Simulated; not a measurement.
# Layer-resolved density of states of B/Rh(111)

The density of states of B/Rh(111), projected onto the atoms of each layer (PBE, 6 × 6 k-points in the plane). Symbols along the top name the layers, the dashed line is the Fermi level. The brightest or darkest 1 % of values share one colour.

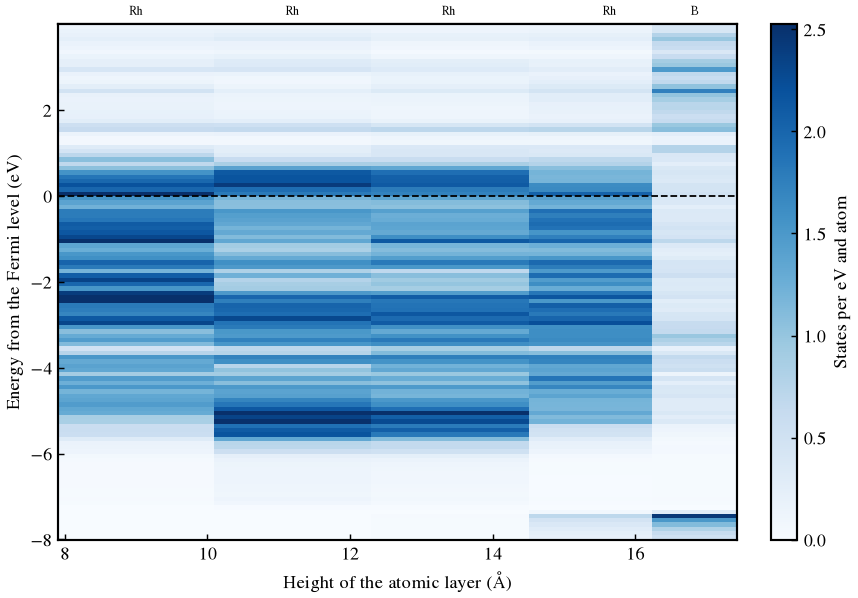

Within 1 eV of the Fermi level the Rh layer at 9.0 Å has the most states, 1.69 per eV and atom, and the B layer at 16.8 Å (one atom a cell, where full layers have four) the fewest, 0.39. There is one B atom to 25.0 Å² of surface. B sits on the upper face alone, in fcc hollows; whether it would rather sit elsewhere isn't told here. The lower face is bare.

Unless a measurement is named, the values are calculated.

Cost of the run (relaxation of atoms and DOS, PBE, BRh16, 17 atoms, k-mesh 6×6×1, cutoff 420 eV): 5.9 min of wall time on 4 threads of AMD EPYC 7571, shared host.
